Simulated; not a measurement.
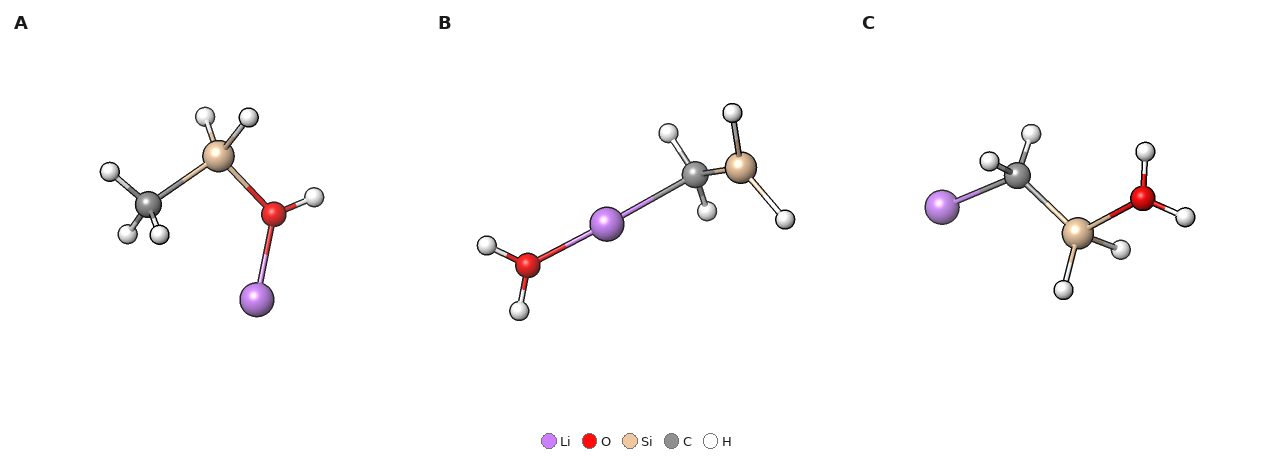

3 stationary structures of one formula. The species has charge +1 and is a spin singlet. Geometries: PBE0-D4/def2-TZVP. Electronic energies: RHF-CCSD(T) (frozen core)/def2-TZVPP, without zero-point energy. No frequency run is at hand to confirm each as a minimum. Each is one conformer, not always the lowest.

**Which is lowest in energy, and by how much?**

A is lowest; B lies 2.235 eV above it, C lies 2.387 eV above it.

Run times: 3 timed runs behind this (CCSD(T)/def2-TZVPP; inputs of 10 atoms) took 62 to 64 s of wall time each, on 2 threads of Arm Neoverse V2. The hosts were shared with other jobs. The program was a development build.
